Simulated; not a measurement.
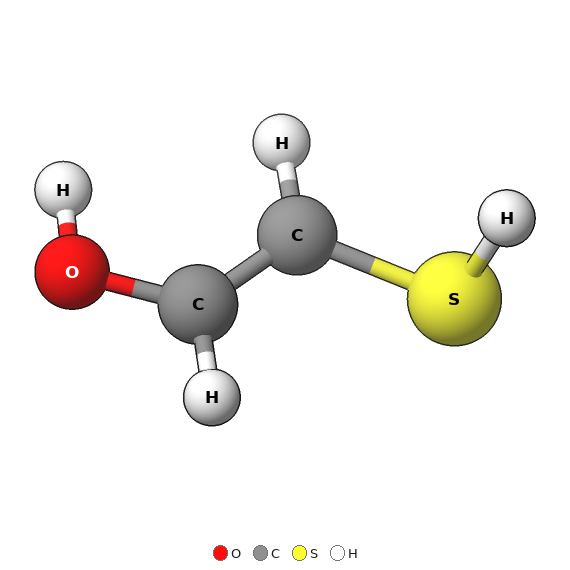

The computed structure is the end point of a PBE0-D4/def2-TZVP optimisation. No frequency run is at hand to confirm it as a minimum. Method: RKS PBE0-D4/def2-TZVPP.

**Give the HOMO–LUMO gap at this level.**

6.75 eV.

**Give the HOMO energy (Kohn–Sham orbital) at this level.**

−6.63 eV.

**Give the dispersion correction at this level.**

−11.3 kJ/mol.

Run time: the PBE0-D4/def2-TZVPP run behind this (8 atoms in its input) took 2.8 s of wall time on 2 threads of Arm Neoverse V2. The host was shared with other jobs. The program was a development build.
